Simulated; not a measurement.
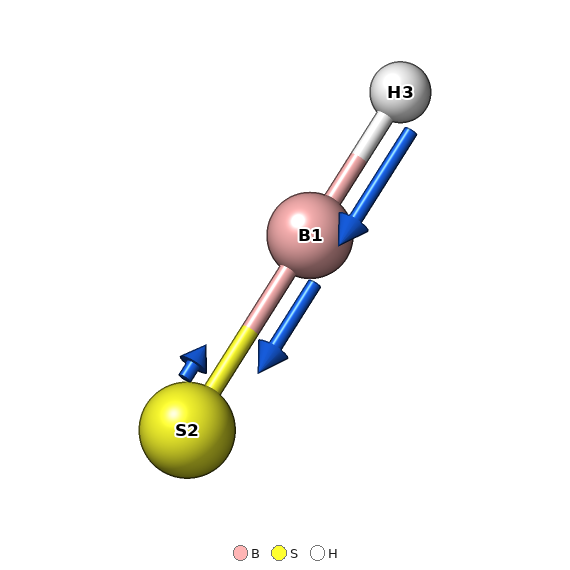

The arrows show one normal mode. Harmonic vibrations computed with RKS PBE0-D4/def2-TZVP at a stationary point of the same level.

Describe the motion.

Answer. Mostly B–S stretching.

Estimate its harmonic wavenumber.

Answer. 1212 cm⁻¹; it is mode 3 of 4 counted from the lowest.

Run time: the PBE0-D4/def2-TZVP vibrational analysis behind this (3 atoms in its input) took 4.3 s of wall time on 4 threads of Arm Neoverse V1. The host was shared, so the time is rough. The program was a development build.
